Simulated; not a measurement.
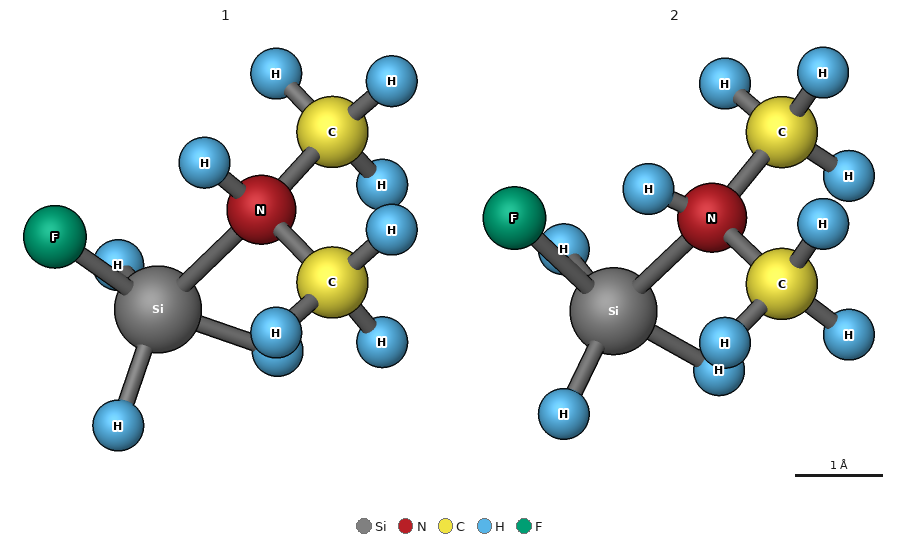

Two geometries of C2H10FNSi (started from a transition state, displaced along its imaginary mode), drawn at one scale. One is the start of a relaxation, the other its converged end. Style: ball-and-stick. Shown from a free direction.

These are results of RKS PBE0-D4/def2-TZVP, not measurements. (force threshold 0.005 eV/Å; at most 200 steps)

> Which geometry has the lower energy?

Structure 1 is the relaxed one. The atom that moves furthest after the best rigid fit is an H atom (0.44 Å). By element the largest moves are H 0.44 Å, F 0.33 Å, N 0.13 Å, Si 0.08 Å, C 0.02 Å. Among the contacts that change: F–Si 1.913 → 1.686 Å, H–N 0.873 → 1.015 Å, N–Si 1.914 → 2.029 Å, H–Si 1.557 → 1.539 Å. Bond angles that change, for instance: Si–N–H 86.4° → 103.8°, N–Si–H 92.2° → 80.5°, N–Si–F 73.0° → 80.7°. After 10 accepted moves (11 points after the start) the energy has fallen by 110.6 kJ/mol. The largest force component goes from 9.4 to 0.0011 eV/Å. The line search rejected the trial step at point 10 of the run, counted from 0. Cost: 36 s on 8 threads of AMD EPYC 7B13, with other jobs on the host.
